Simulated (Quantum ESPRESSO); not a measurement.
# Magnetic state of two Co on Sn sites of SnO2, 3.71 Å apart from several starts

A self-consistent run ends on one state, which hangs on the start. Several orders of two Co on Sn sites of SnO2, 3.71 Å apart are started in Quantum ESPRESSO and their energies compared.

Main program and level: Quantum ESPRESSO 7.5; PBE; plane waves with GBRV 1.5 PBE potentials, no spin-orbit coupling.

**1. The structure**

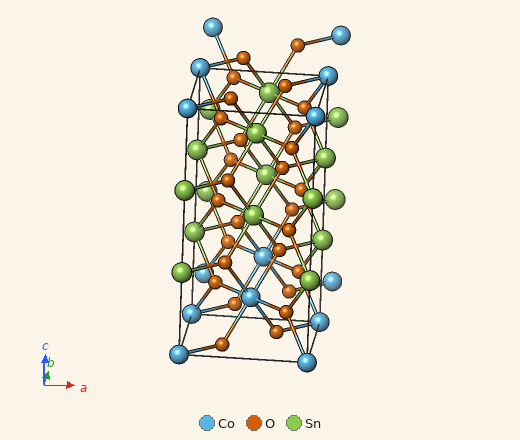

Start, viewed slightly off an axis; cobalt blue, oxygen orange, tin green. 1×2×1 cells are drawn. Some periodic images of atoms are drawn too.

The cell holds 18 atoms: 2 Co, 12 O and 4 Sn. Cell: a = 4.737 Å, b = 4.737 Å, c = 9.558 Å, α = 90.0°, β = 90.0°, γ = 90.0°. It derives from SnO2.

The lattice constants of the host were typed from memory of published values.

**2. Start 1: ferro ++**

The signs are those of the starting moments on the seeded atoms, the atoms that are given a moment.

The input, pw.in:

```
&CONTROL
  calculation = 'scf'
  prefix = 'pwscf'
  outdir = './tmp'
  pseudo_dir = './pseudo'
  disk_io = 'nowf'
/
&SYSTEM
  ibrav = 0
  celldm(1) = 8
  nat = 18
  ntyp = 3
  ecutwfc = 40
  ecutrho = 280
  nbnd = 105
  occupations = 'smearing'
  smearing = 'fd'
  degauss = 0.00367493
  nspin = 2
  starting_magnetization(1) = 0.1588
  starting_magnetization(2) = 0
  starting_magnetization(3) = 0
/
&ELECTRONS
  conv_thr = 3.6d-08
  electron_maxstep = 150
  mixing_beta = 0.3
/
ATOMIC_SPECIES
Co     58.9332 co_pbe_v1.2.uspp.F.UPF
O      15.9990 o_pbe_v1.2.uspp.F.UPF
Sn    118.7100 sn_pbe_v1.4.uspp.F.UPF
CELL_PARAMETERS alat
   1.1189540815440    0.0000000000000    0.0000000000000
   0.0000000000000    1.1189540815440    0.0000000000000
   0.0000000000000    0.0000000000000    2.2577502873966
ATOMIC_POSITIONS crystal
Co      0.0000000000    0.0000000000    0.0000000000
Co      0.5000000000    0.5000000000    0.1666666700
O       0.3070000000    0.3070000000    0.0000000000
O       0.6930000000    0.6930000000    0.0000000000
O       0.8070000000    0.1930000000    0.1666666700
O       0.1930000000    0.8070000000    0.1666666700
Sn      0.0000000000    0.0000000000    0.3333333300
Sn      0.5000000000    0.5000000000    0.5000000000
O       0.3070000000    0.3070000000    0.3333333300
O       0.6930000000    0.6930000000    0.3333333300
O       0.8070000000    0.1930000000    0.5000000000
O       0.1930000000    0.8070000000    0.5000000000
Sn      0.0000000000    0.0000000000    0.6666666700
Sn      0.5000000000    0.5000000000    0.8333333300
O       0.3070000000    0.3070000000    0.6666666700
O       0.6930000000    0.6930000000    0.6666666700
O       0.8070000000    0.1930000000    0.8333333300
O       0.1930000000    0.8070000000    0.8333333300
K_POINTS automatic
5 5 3 0 0 0
```

Launch:

```sh
OMP_NUM_THREADS=1 mpirun -n 4 pw.x -nk 4 -in pw.in > pw.out
```

The program printed:

```text
Program PWSCF v.7.5 starts

     Message from routine setup:
     using ibrav=0 with symmetry is DISCOURAGED, use correct ibrav instead

     K-points division:     npool     =       4
     Subspace diagonalization in iterative solution of the eigenvalue problem:

     G-vector sticks info
     --------------------
     sticks:   dense  smooth     PW     G-vecs:    dense   smooth      PW
     Sum        1781    1009    293               114485    49409    7507

     Using Slab Decomposition

     bravais-lattice index     =            0
     lattice parameter (alat)  =       8.0000  a.u.
     unit-cell volume          =    1447.3394 (a.u.)^3
     number of atoms/cell      =           18
     number of atomic types    =            3
     number of electrons       =       162.00
     number of Kohn-Sham states=          105
     kinetic-energy cutoff     =      40.0000  Ry
     charge density cutoff     =     280.0000  Ry
     scf convergence threshold =      3.6E-08
     mixing beta               =       0.3000
     number of iterations used =            8  plain     mixing
     Exchange-correlation=  SLA  PW   PBX  PBC
                           (   1   4   3   4   0   0   0)

     celldm(1)=   8.000000  celldm(2)=   0.000000  celldm(3)=   0.000000
     celldm(4)=   0.000000  celldm(5)=   0.000000  celldm(6)=   0.000000

     crystal axes: (cart. coord. in units of alat)
               a(1) = (   1.118954   0.000000   0.000000 )
               a(2) = (   0.000000   1.118954   0.000000 )
               a(3) = (   0.000000   0.000000   2.257750 )

     reciprocal axes: (cart. coord. in units 2 pi/alat)
               b(1) = (  0.893692  0.000000  0.000000 )
               b(2) = (  0.000000  0.893692  0.000000 )
               b(3) = (  0.000000  0.000000  0.442919 )

     PseudoPot. # 1 for Co read from file:
     co_pbe_v1.2.uspp.F.UPF
     Pseudo is Ultrasoft + core correction, Zval = 17.0
     Generated by new atomic code, or converted to UPF format
     Using radial grid of  863 points,  6 beta functions with:
                l(1) =   0
                l(2) =   0
                l(3) =   1
                l(4) =   1
                l(5) =   2
                l(6) =   2
     Q(r) pseudized with  8 coefficients,  rinner =    1.200   1.200   1.200
                                                       1.200   1.200

     PseudoPot. # 2 for O  read from file:
     o_pbe_v1.2.uspp.F.UPF
     Pseudo is Ultrasoft + core correction, Zval =  6.0
     Generated by new atomic code, or converted to UPF format
     Using radial grid of  737 points,  5 beta functions with:
                l(1) =   0
                l(2) =   0
                l(3) =   1
                l(4) =   1
                l(5) =   2
     Q(r) pseudized with  8 coefficients,  rinner =    0.900   0.900   0.900
                                                       0.900   0.900

     PseudoPot. # 3 for Sn read from file:
     sn_pbe_v1.4.uspp.F.UPF
     Pseudo is Ultrasoft + core correction, Zval = 14.0
     Generated by new atomic code, or converted to UPF format
     Using radial grid of  891 points,  6 beta functions with:
                l(1) =   0
                l(2) =   0
                l(3) =   1
                l(4) =   1
                l(5) =   2
                l(6) =   2
     Q(r) pseudized with  8 coefficients,  rinner =    1.350   1.350   1.350
                                                       1.350   1.350

     atomic species   valence    mass     pseudopotential
     Co               17.00    58.93320     Co( 1.00)
     O                 6.00    15.99900     O ( 1.00)
     Sn               14.00   118.71000     Sn( 1.00)

     Starting magnetic structure
     atomic species   magnetization
     Co              0.159
     O               0.000
     Sn              0.000

      8 Sym. Ops. (no inversion) found ( 4 have fractional translation)

   Cartesian axes

     site n.     atom                  positions (alat units)
         1        Co     tau(   1) = (   0.0000000   0.0000000   0.0000000  )
         2        Co     tau(   2) = (   0.5594770   0.5594770   0.3762917  )
         3        O      tau(   3) = (   0.3435189   0.3435189   0.0000000  )
         4        O      tau(   4) = (   0.7754352   0.7754352   0.0000000  )
         5        O      tau(   5) = (   0.9029959   0.2159581   0.3762917  )
         6        O      tau(   6) = (   0.2159581   0.9029959   0.3762917  )
         7        Sn     tau(   7) = (   0.0000000   0.0000000   0.7525834  )
         8        Sn     tau(   8) = (   0.5594770   0.5594770   1.1288751  )
         9        O      tau(   9) = (   0.3435189   0.3435189   0.7525834  )
        10        O      tau(  10) = (   0.7754352   0.7754352   0.7525834  )
        11        O      tau(  11) = (   0.9029959   0.2159581   1.1288751  )
        12        O      tau(  12) = (   0.2159581   0.9029959   1.1288751  )
        13        Sn     tau(  13) = (   0.0000000   0.0000000   1.5051669  )
        14        Sn     tau(  14) = (   0.5594770   0.5594770   1.8814586  )
        15        O      tau(  15) = (   0.3435189   0.3435189   1.5051669  )
        16        O      tau(  16) = (   0.7754352   0.7754352   1.5051669  )
        17        O      tau(  17) = (   0.9029959   0.2159581   1.8814586  )
        18        O      tau(  18) = (   0.2159581   0.9029959   1.8814586  )

     number of k points=    12  Fermi-Dirac smearing, width (Ry)=  0.0037
                       cart. coord. in units 2pi/alat
        k(    1) = (   0.0000000   0.0000000   0.0000000), wk =   0.0133333
        k(    2) = (   0.0000000   0.0000000   0.1476396), wk =   0.0266667
        k(    3) = (   0.0000000   0.1787383   0.0000000), wk =   0.0533333
        k(    4) = (   0.0000000   0.1787383   0.1476396), wk =   0.1066667
        k(    5) = (   0.0000000   0.3574767   0.0000000), wk =   0.0533333
        [... 7 further k-points ...]

     Dense  grid:   114485 G-vectors     FFT dimensions: (  48,  48, 108)

     Smooth grid:    49409 G-vectors     FFT dimensions: (  40,  40,  90)

     Check: negative core charge=   -0.000011
     Generating pointlists ...
     new r_m :   0.1999 (alat units)  1.5993 (a.u.) for type    1
     new r_m :   0.1999 (alat units)  1.5993 (a.u.) for type    2
     new r_m :   0.1999 (alat units)  1.5993 (a.u.) for type    3

     Initial potential from superposition of free atoms

     starting charge     155.9998, renormalised to     162.0000
     Starting wfcs are  110 randomized atomic wfcs

     Self-consistent Calculation

     iteration #  1     ecut=    40.00 Ry     beta= 0.30
     Davidson diagonalization with overlap
     ethr =  1.00E-02,  avg # of iterations =  3.5

     total energy              =   -1599.76003436 Ry
     estimated scf accuracy    <      55.40190379 Ry

     total magnetization       =     3.49 Bohr mag/cell
     absolute magnetization    =     3.89 Bohr mag/cell

     iteration #  2     ecut=    40.00 Ry     beta= 0.30
     Davidson diagonalization with overlap
     ethr =  1.00E-02,  avg # of iterations =  3.0

     total energy              =   -1607.93105518 Ry
     estimated scf accuracy    <     213.46988181 Ry

     total magnetization       =     0.82 Bohr mag/cell
     absolute magnetization    =     0.96 Bohr mag/cell

     iteration #  3     ecut=    40.00 Ry     beta= 0.30
     Davidson diagonalization with overlap
     ethr =  1.00E-02,  avg # of iterations =  4.9

     total energy              =   -1620.06055348 Ry
     estimated scf accuracy    <      35.70446028 Ry

     total magnetization       =     0.48 Bohr mag/cell
     absolute magnetization    =     0.57 Bohr mag/cell

     [... further iterations left out ...]

     iteration # 23     ecut=    40.00 Ry     beta= 0.30
     Davidson diagonalization with overlap
     ethr =  5.95E-10,  avg # of iterations =  2.4

     total energy              =   -1621.36258122 Ry
     estimated scf accuracy    <       0.00000139 Ry

     total magnetization       =     2.63 Bohr mag/cell
     absolute magnetization    =     3.04 Bohr mag/cell

     iteration # 24     ecut=    40.00 Ry     beta= 0.30
     Davidson diagonalization with overlap
     ethr =  5.95E-10,  avg # of iterations =  3.1

     total energy              =   -1621.36259456 Ry
     estimated scf accuracy    <       0.00000140 Ry

     total magnetization       =     2.61 Bohr mag/cell
     absolute magnetization    =     3.00 Bohr mag/cell

     iteration # 25     ecut=    40.00 Ry     beta= 0.30
     Davidson diagonalization with overlap
     ethr =  5.95E-10,  avg # of iterations =  2.0

     total energy              =   -1621.36259592 Ry
     estimated scf accuracy    <       0.00000006 Ry

     total magnetization       =     2.61 Bohr mag/cell
     absolute magnetization    =     3.01 Bohr mag/cell

     iteration # 26     ecut=    40.00 Ry     beta= 0.30
     Davidson diagonalization with overlap
     ethr =  3.78E-11,  avg # of iterations =  3.0

     Magnetic moment per site  (integrated on atomic sphere of radius R)
     atom   1 (R=0.200)  charge= 14.3065  magn=  0.9769
     atom   2 (R=0.200)  charge= 14.3065  magn=  0.9769
     atom   3 (R=0.200)  charge=  5.4697  magn=  0.1220
     atom   4 (R=0.200)  charge=  5.4697  magn=  0.1220
     atom   5 (R=0.200)  charge=  5.4697  magn=  0.1220
     atom   6 (R=0.200)  charge=  5.4697  magn=  0.1220
     atom   7 (R=0.200)  charge=  9.6768  magn= -0.0012
     atom   8 (R=0.200)  charge=  9.6774  magn= -0.0002
     atom   9 (R=0.200)  charge=  5.5893  magn=  0.0161
     atom  10 (R=0.200)  charge=  5.5893  magn=  0.0161
     atom  11 (R=0.200)  charge=  5.6843  magn= -0.0052
     atom  12 (R=0.200)  charge=  5.6843  magn= -0.0052
     atom  13 (R=0.200)  charge=  9.6774  magn= -0.0002
     atom  14 (R=0.200)  charge=  9.6768  magn= -0.0012
     atom  15 (R=0.200)  charge=  5.6843  magn= -0.0052
     atom  16 (R=0.200)  charge=  5.6843  magn= -0.0052
     atom  17 (R=0.200)  charge=  5.5893  magn=  0.0161
     atom  18 (R=0.200)  charge=  5.5893  magn=  0.0161

     End of self-consistent calculation

     [... lines left out ...]
     the Fermi energy is     8.4406 ev

!    total energy              =   -1621.36259605 Ry
     estimated scf accuracy    <          3.6E-09 Ry
     smearing contrib. (-TS)   =      -0.00314984 Ry
     internal energy E=F+TS    =   -1621.35944621 Ry

     The total energy is F=E-TS. E is the sum of the following terms:
     one-electron contribution =    -777.58759389 Ry
     hartree contribution      =     493.78163857 Ry
     xc contribution           =    -324.99819507 Ry
     ewald contribution        =   -1012.55529581 Ry

     total magnetization       =     2.62 Bohr mag/cell
     absolute magnetization    =     3.02 Bohr mag/cell

     convergence has been achieved in  26 iterations

=------------------------------------------------------------------------------=
   JOB DONE.
=------------------------------------------------------------------------------=
```

The job ended after 4.6 min (4 MPI ranks of Arm Neoverse V2, shared host; peak memory 1.2 GiB; 18 min of CPU time).

Spin moment in the atom's sphere by atom:

```csv
atom,spin moment in the atom's sphere (μB)
Co1,0.977
Co2,0.977
O3,0.122
O4,0.122
O5,0.122
O6,0.122
Sn7,-0.001
Sn8,0.000
O9,0.016
O10,0.016
O11,-0.005
O12,-0.005
Sn13,0.000
Sn14,-0.001
O15,-0.005
O16,-0.005
O17,0.016
O18,0.016
```

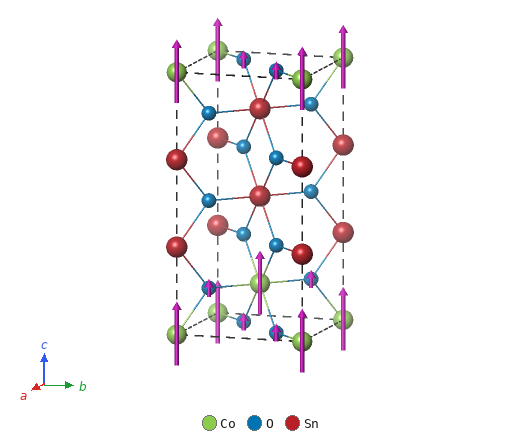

Spin moment in the atom's sphere as arrows, the longest 0.977 μB. Up and down stand for the sign. Arrows give size and sign along the axis of quantisation, drawn up and down the page. Each arrow also spans its atom, so small moments look longer than they are. Some periodic images of atoms are drawn too.

Numbers from this step:

| Item | Value |
| --- | --- |
| smearing term TS | 0.04286 eV |
| magnetization | 2.617 μB |
| absolute magnetization | 3.016 μB |
| final state | ferromagnetic |

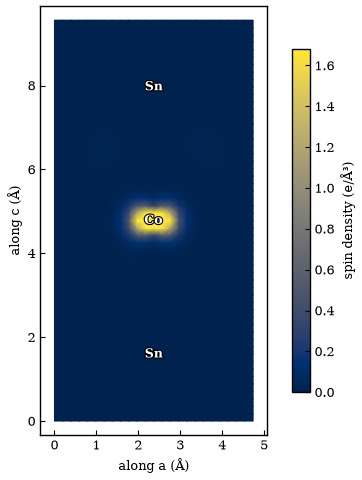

Spin density in the ac plane at fractional y = 0.000, with atoms of Co and Sn within 0.2 Å of it. The map starts off the cell's origin, so that atoms lie inside it.

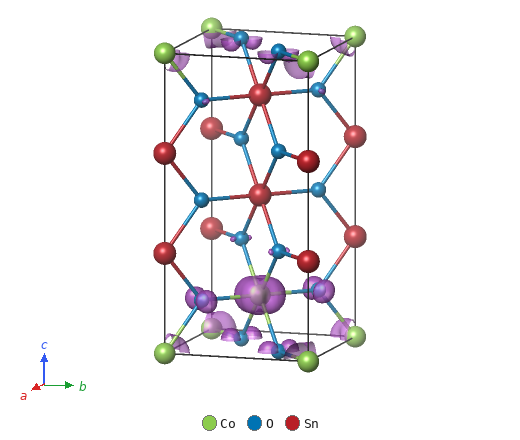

Surface of spin density = 0.11 e/Å³, which holds about 70 % of the integral of its size.

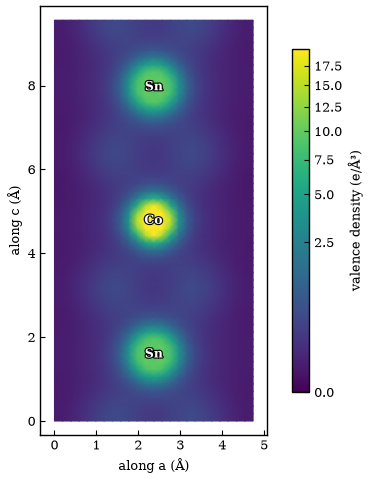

Valence density in the ac plane at fractional y = 0.000, with atoms of Co and Sn within 0.2 Å of it. It is the smooth field of the valence electrons, not physical close to the nuclei. The map starts off the cell's origin, so that atoms lie inside it. The colour scale is stretched toward low values.

(Part 1 of 2 ends here.)

[Logs and program files are shortened in this print: banners, set-up blocks, solver, clock and traceback lines can be left out without a mark of their own.]

[Logs are printed without paths, hosts, clocks, repeated set-up lines and the standing remarks that a program may print on its own settings, such as how far it seeks lower states.]

[Hosts, paths, dates, database ids (printed as entryN), source tags and the programs' standing remarks are cut or masked in the printed files.]

[Where a cell is said to come from a database of computed structures, the database is the Materials Project.]
